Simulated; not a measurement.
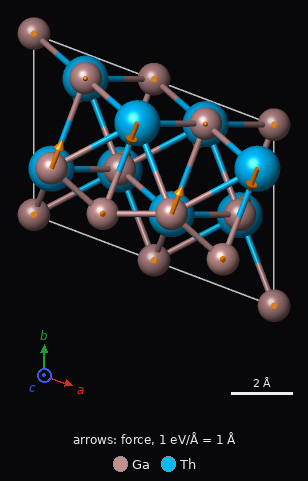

Starting geometry of a slab of composition ThGa$_{2}$ (cut from the P6/mmm phase) with the computed forces as orange arrows. A ball-and-stick model of the 2 × 1 repeat of the cell, outlined in the plane, without the vacuum, seen along the c axis.

The slab is the (1 0 1) face of ThGa2.

All numbers below come from DFT PBEsol, scalar-relativistic, plane waves, PAW.

Input
```yaml
crystal:
  lattice:
    - [4.2181044089, 0.0, 0.0]
    - [-2.1090522044, 5.5630458874, 0.0]
    - [0.0, 0.0, 24.183528434]
  atoms:
    - { symbol: Ga, position: [0.4296633065, 0.8593266129, 0.3101284422] }
    - { symbol: Th, position: [0.7155959677, 0.4311919355, 0.329115598] }
    - { symbol: Ga, position: [0.001528629, 0.0030572581, 0.3481027538] }
    - { symbol: Ga, position: [0.1452592742, 0.2905185484, 0.4240513769] }
    - { symbol: Th, position: [0.4311919355, 0.862383871, 0.4430385327] }
    - { symbol: Ga, position: [0.7171245968, 0.4342491935, 0.4620256884] }
    - { symbol: Ga, position: [0.8608552419, 0.7217104839, 0.5379743116] }
    - { symbol: Th, position: [0.1467879032, 0.2935758064, 0.5569614673] }
    - { symbol: Ga, position: [0.4327205645, 0.865441129, 0.5759486231] }
    - { symbol: Ga, position: [0.5764512097, 0.1529024193, 0.6518972462] }
    - { symbol: Th, position: [0.862383871, 0.7247677419, 0.670884402] }
    - { symbol: Ga, position: [0.1483165323, 0.2966330645, 0.6898715578] }
basis:
  ecutwfc: 420
kpoints:
  mp_grid: { grid: [9, 6, 1] }
hamiltonian:
  xc: pbesol
scf:
  occupations: { method: gaussian, width: 0.1 }
output:
  forces: true
  eigenvalues: true
  write_density: true
  write_potential: true
  elf: true
  volumetric_format: npy
relax:
  adjacent_minimum: "off"
  f_tol: 0.02
  max_steps: 60
efield:
  axis: 3
  dipole_correction: true
  ramp_width: 0.04
```

Run as
```bash
dft run input.yaml --threads 2 --pin off --max-ram 5632MiB --backend cpu --events-out ev --progress --plain --runs-dir out
```

> Is this structure relaxed? If not, where do the atoms go?

It isn't relaxed: the largest force vector, on Ga atoms, is 1.04 eV/Å. The final displacements follow the starting forces only in part (cosine between the two patterns 0.77). The energy falls by 0.443 eV per cell of the calculation in 4 geometry steps. Largest force component: 1 eV/Å at the start, 0.014 eV/Å at the end. The largest moves relative to the structure's centre, 0.29 Å, are those of Ga1 and Ga12. Ga12 goes within the plane. By element the largest moves are Ga 0.29 Å, Th 0.12 Å. The cell stays as it was. Near-neighbour distances that change, for instance: Ga1–Th2 3.214 → 3.543 Å, Ga1–Th2 (another image) 3.214 → 3.001 Å, Ga7–Th11 3.214 → 3.084 Å, Ga3–Th5 3.214 → 3.332 Å. Among the angles between lasting bonds that change: Th2–Ga1–Ga3 139.3° → 147.6°, Th2–Ga1–Th2 82.0° → 89.3°, Ga3–Ga1–Ga3 120.0° → 115.6°. The run took 11 min on 2 threads of Arm Neoverse V2, with other jobs on the host, peak memory 1.5 GiB.
